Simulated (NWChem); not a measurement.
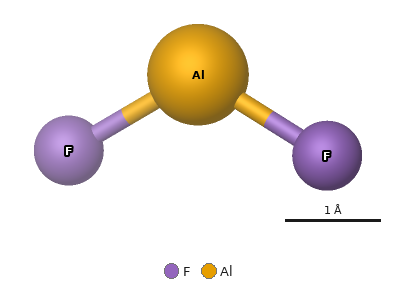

**Figure 1.** The input geometry (ball-and-stick view, seen at a tilt). Sticks mark near contacts. Bond lengths as drawn: Al–F 1.65 Å.

Single-point calculation of AlF2

The run: single-point calculation of AlF2, multiplicity 2, SMILES [F][Al][F]. Method and program: MP2/6-311+G**, UHF (NWChem 7.3.0).

The geometry comes from this level: PBE0-D4/def2-TZVP.

**Log**
```
============================== echo of input deck ==============================
echo
START alf2
TITLE "AlF2 energy"
memory 2200 mb

GEOMETRY noautosym nocenter noautoz
   F        0.533000      -1.361200       0.136400
   Al       0.388700       0.275400       0.245200
   F       -0.932500       1.021000      -0.394800
END

BASIS "ao basis" spherical bse
   * library 6-311+G**
END

SCF
   nopen 1
   uhf
   thresh 1e-05
   maxiter 80
   noprint "final vectors analysis"
END

MP2
   freeze core 7
   tight
END

TASK mp2
================================================================================

             Northwest Computational Chemistry Package (NWChem) 7.3.0
             --------------------------------------------------------

           Job information
           ---------------

    nwchem branch   = 7.3.0
    use scalapack   = T
    input           = alf2.nw
    prefix          = alf2.
    data base       = ./alf2.db
    status          = startup
    nproc           =        1

           Memory information
           ------------------

    heap     =     72089596 doubles =      550.0 Mbytes
    stack    =     72089601 doubles =      550.0 Mbytes
    global   =    144179200 doubles =     1100.0 Mbytes (distinct from heap & stack)
    total    =    288358397 doubles =     2200.0 Mbytes
    verify   = yes
    hardfail = no

           Directory information
           ---------------------

  0 permanent = .
  0 scratch   = .

                                NWChem Input Module
                                -------------------

                                    AlF2 energy
                                    -----------

 Scaling coordinates for geometry "geometry" by  1.889725989
 (inverse scale =  0.529177249)

                             Geometry "geometry" -> ""
                             -------------------------

 Output coordinates in angstroms (scale by  1.889725989 to convert to a.u.)

  No.       Tag          Charge          X              Y              Z
 ---- ---------------- ---------- -------------- -------------- --------------
    1 F                    9.0000     0.53300000    -1.36120000     0.13640000
    2 Al                  13.0000     0.38870000     0.27540000     0.24520000
    3 F                    9.0000    -0.93250000     1.02100000    -0.39480000

      Atomic Mass
      -----------

      F                 18.998400
      Al                26.981540

 Effective nuclear repulsion energy (a.u.)      90.2607594398

            Nuclear Dipole moment (a.u.)
            ----------------------------
        X                 Y               Z
 ---------------- ---------------- ----------------
     2.7544646010     0.9796339525     1.6289438022

            XYZ format geometry
            -------------------
     3
 geometry
 F                     0.53300000    -1.36120000     0.13640000
 Al                    0.38870000     0.27540000     0.24520000
 F                    -0.93250000     1.02100000    -0.39480000

 ==============================================================================
                                internuclear distances
 ------------------------------------------------------------------------------
       center one      |      center two      | atomic units |  angstroms
 ------------------------------------------------------------------------------
    2 Al               |   1 F                |     3.11152  |     1.64655
    3 F                |   2 Al               |     3.11151  |     1.64654
 ------------------------------------------------------------------------------
                         number of included internuclear distances:          2
 ==============================================================================

 ==============================================================================
                                 internuclear angles
 ------------------------------------------------------------------------------
        center 1       |       center 2       |       center 3       |  degrees
 ------------------------------------------------------------------------------
    1 F                |   2 Al               |   3 F                |   119.65
 ------------------------------------------------------------------------------
                            number of included internuclear angles:          1
 ==============================================================================

 Summary of "ao basis" -> "" (spherical)
 ------------------------------------------------------------------------------
       Tag                 Description            Shells   Functions and Types
 ---------------- ------------------------------  ------  ---------------------
 *                         6-311+G**                  on all atoms

                      Basis "ao basis" -> "ao basis" (spherical)
                      -----
  [basis functions not shown]

 Summary of "ao basis" -> "ao basis" (spherical)
 ------------------------------------------------------------------------------
       Tag                 Description            Shells   Functions and Types
 ---------------- ------------------------------  ------  ---------------------
 F                         6-311+G**                10       22   5s4p1d
 Al                        6-311+G**                14       30   7s6p1d

                                 NWChem SCF Module
                                 -----------------

                                    AlF2 energy

  ao basis        = "ao basis"
  functions       =    74
  atoms           =     3
  alpha electrons =    16
  beta  electrons =    15
  charge          =   0.00
  wavefunction    = UHF
  input vectors   = atomic
  output vectors  = ./alf2.movecs
  use symmetry    = F
  symmetry adapt  = F

 Summary of "ao basis" -> "ao basis" (spherical)
 ------------------------------------------------------------------------------
       Tag                 Description            Shells   Functions and Types
 ---------------- ------------------------------  ------  ---------------------
 F                         6-311+G**                10       22   5s4p1d
 Al                        6-311+G**                14       30   7s6p1d

 Forming initial guess at       0.0s

      Superposition of Atomic Density Guess
      -------------------------------------

 Sum of atomic energies:        -440.69024741

      Non-variational initial energy
      ------------------------------

 Total energy =    -440.744327
 1-e energy   =    -794.189540
 2-e energy   =     263.184454
 HOMO         =      -0.209902
 LUMO         =       0.016215

 Starting SCF solution at       0.2s

 ----------------------------------------------
         Quadratically convergent UHF

 Convergence threshold     :          1.000E-08
 Maximum no. of iterations :           80
 Integral*density screening:          1.000E-10
 ----------------------------------------------

              iter       energy          gnorm     gmax       time
             ----- ------------------- --------- --------- --------
                 1     -440.8807445503  9.12D-01  1.56D-01      0.5
                 2     -440.9654621711  2.25D-01  5.26D-02      1.1
                 3     -440.9782047696  1.37D-02  3.47D-03      2.1
                 4     -440.9782523220  8.45D-05  1.79D-05      3.7
                 5     -440.9782523243  2.58D-09  5.57D-10      6.5

       Final UHF  results
       ------------------

         Total SCF energy =   -440.978252324275
      One electron energy =   -796.304828060285
      Two electron energy =    265.065816296203
 Nuclear repulsion energy =     90.260759439807

                       Sz =      0.5000
                 Sz(Sz+1) =      0.7500
                      S^2 =      0.7514

        Time for solution =      6.3s

          Final alpha eigenvalues
          -----------------------

              1
    1  -58.5533
    2  -26.2713
    3  -26.2713
    4   -4.9630
    5   -3.2782
    6   -3.2754
    7   -3.2747
    8   -1.5648
    9   -1.5569
   10   -0.7159
   11   -0.6808
   12   -0.6532
   13   -0.6436
   14   -0.6305
   15   -0.6266
   16   -0.3687
   17    0.0194
   18    0.0551
   19    0.0574
   20    0.0673
   21    0.0870
   22    0.1417
   23    0.1483
   24    0.2792
   25    0.2882
   26    0.3266

          Final beta eigenvalues
          ----------------------

              1
    1  -58.5468
    2  -26.2685
    3  -26.2685
    4   -4.9509
    5   -3.2711
    6   -3.2699
    7   -3.2645
    8   -1.5560
    9   -1.5481
   10   -0.6980
   11   -0.6610
   12   -0.6445
   13   -0.6426
   14   -0.6309
   15   -0.6237
   16   -0.0089
   17    0.0409
   18    0.0591
   19    0.0615
   20    0.0983
   21    0.1168
   22    0.1664
   23    0.1701
   24    0.2998
   25    0.3172
   26    0.3310

 center of mass
 --------------
 x =   0.08427683 y =   0.02813607 z =   0.04963455

 moments of inertia (a.u.)
 ------------------
         221.157008112888         103.655793163281         -38.820907059326
         103.655793163281         109.834615952668          33.528252600826
         -38.820907059326          33.528252600826         296.051801568166

  Mulliken analysis of the total density
  --------------------------------------

    Atom       Charge   Shell Charges
 -----------   ------   -------------------------------------------------------
    1 F    9     9.39   1.08  0.92  1.14  1.07  2.42  0.95  1.94 -0.15  0.03  0.00
    2 Al  13    12.22   0.79  1.18  0.99  1.01  0.63  0.56  2.11  3.83  0.44  0.36 -0.01 -0.05  0.13  0.25
    3 F    9     9.39   1.08  0.92  1.14  1.07  2.42  0.95  1.94 -0.15  0.03  0.00

  Mulliken analysis of the alpha density
  --------------------------------------

    Atom       Charge   Shell Charges
 -----------   ------   -------------------------------------------------------
    1 F    9     4.69   0.54  0.46  0.58  0.54  1.22  0.47  0.96 -0.08  0.00  0.00
    2 Al  13     6.63   0.40  0.59  0.50  0.50  0.45  0.49  1.06  1.91  0.27  0.28 -0.01 -0.03  0.09  0.14
    3 F    9     4.69   0.54  0.46  0.58  0.54  1.22  0.47  0.96 -0.08  0.00  0.00

   Mulliken analysis of the beta density
   -------------------------------------

    Atom       Charge   Shell Charges
 -----------   ------   -------------------------------------------------------
    1 F    9     4.70   0.54  0.46  0.56  0.53  1.20  0.48  0.97 -0.07  0.03  0.00
    2 Al  13     5.59   0.39  0.59  0.49  0.51  0.17  0.07  1.05  1.92  0.18  0.08 -0.01 -0.02  0.04  0.12
    3 F    9     4.70   0.54  0.46  0.56  0.53  1.20  0.48  0.97 -0.07  0.03  0.00

   Mulliken analysis of the spin density
   -------------------------------------

    Atom       Charge   Shell Charges
 -----------   ------   -------------------------------------------------------
    1 F    9    -0.02   0.00 -0.00  0.01  0.01  0.02 -0.00 -0.01 -0.02 -0.02  0.00
    2 Al  13     1.04   0.00 -0.00  0.01 -0.02  0.28  0.42  0.01 -0.01  0.09  0.20 -0.00 -0.01  0.05  0.02
    3 F    9    -0.02   0.00 -0.00  0.01  0.01  0.02 -0.00 -0.01 -0.02 -0.02  0.00

       Multipole analysis of the density wrt the origin
       ------------------------------------------------

     L   x y z        total         alpha         beta         nuclear
     -   - - -        -----         -----         ----         -------
     0   0 0 0     -0.000000    -16.000000    -15.000000     31.000000

     1   1 0 0      0.617067     -1.965441     -0.171957      2.754465
     1   0 1 0      0.467180     -0.917286      0.404832      0.979634
     1   0 0 1      0.392609     -1.186723     -0.049611      1.628944

     2   2 0 0    -16.819605    -33.167660    -27.743688     44.091743
     2   1 1 0      2.583054     24.588405     26.942496    -48.947847
     2   1 0 1     -1.648774    -11.019707     -9.222492     18.593425
     2   0 2 0    -19.932267    -60.188307    -56.318913     96.574953
     2   0 1 1      0.654095      7.503883      8.937749    -15.787537
     2   0 0 2    -14.107640    -13.151492     -9.354746      8.398599

                   NWChem MP2 Semi-direct Energy/Gradient Module
                   ---------------------------------------------

                                    AlF2 energy

  Basis functions       =     74
  Molecular orbitals    =     74
  Frozen core           =      7
  Frozen virtuals       =      0
  Active alpha occupied =      9
  Active beta occupied  =      8
  Active alpha virtual  =     58
  Active beta virtual   =     59
  Use MO symmetry       = F
  Use skeleton AO sym   = F

  AO/Fock/Back tols     =   1.0D-11  1.0D-11  1.0D-11

 GA uses MA = F    GA memory limited = T

 Available:
  local mem=  1.26D+08
 global mem=  1.44D+08
 local disk=  0.00D+00
   1 passes of   9:        3145728                      24482                   4737509.
   1 passes of   9: M    126153177           G      144168248           F     123007449.

 Semi-direct pass number   1 of   1  for UHF alpha       at        6.6s
 Done moints_semi at        7.4s
 Done maket at        7.5s
 Done multipass loop at        7.5s

 GA uses MA = F    GA memory limited = T

 Available:
  local mem=  1.26D+08
 global mem=  1.44D+08
 local disk=  0.00D+00
   1 passes of   8:        3145728                      23207                   4284629.
   1 passes of   8: M    126153177           G      144168248           F     123007449.

 Semi-direct pass number   1 of   1  for UHF beta        at        7.5s
 Done moints_semi at        8.3s
 Done maket at        8.4s
 Done multipass loop at        8.4s

          -------------------------------------------
          SCF energy                -440.978252324275
          Correlation energy          -0.462485106461
          Singlet pairs                0.000000000000
          Triplet pairs                0.000000000000
          Total MP2 energy          -441.440737430737
          -------------------------------------------

          ---------------------------------------------------
                    Spin Component Scaled (SCS) MP2
          Same spin pairs                     -0.128266010234
          Same spin scaling factor             0.333333333333
          Opposite spin pairs                 -0.334219096227
          Opposite spin scaling fact.          1.200000000000
          SCS-MP2 correlation energy          -0.443818252217
          Total SCS-MP2 energy              -441.422070576493
          ---------------------------------------------------

 -----------------------
 Task  times  cpu:        8.3s     wall:        8.3s
 Total times  cpu:        8.4s     wall:        8.4s
```

This output came from the following input.

**The input**
```
echo
START alf2
TITLE "AlF2 energy"
memory 2200 mb

GEOMETRY noautosym nocenter noautoz
   F        0.533000      -1.361200       0.136400
   Al       0.388700       0.275400       0.245200
   F       -0.932500       1.021000      -0.394800
END

BASIS "ao basis" spherical bse
   * library 6-311+G**
END

SCF
   nopen 1
   uhf
   thresh 1e-05
   maxiter 80
   noprint "final vectors analysis"
END

MP2
   freeze core 7
   tight
END

TASK mp2
```

Launched with:
```bash
nwchem alf2.nw > alf2.out
```

**Summary**

- outcome: converged
- total energy: −441.440737 hartree
- SCF energy: −440.978252 hartree
- correlation energy: −0.462485 hartree
- basis functions: 74
- ⟨S²⟩: 0.751
- hardware: 1 thread of Intel Xeon @ 2.90GHz (Ice Lake), 16 GiB of memory available, shared host
- wall time: 9 s
- peak memory: 0.15 GiB
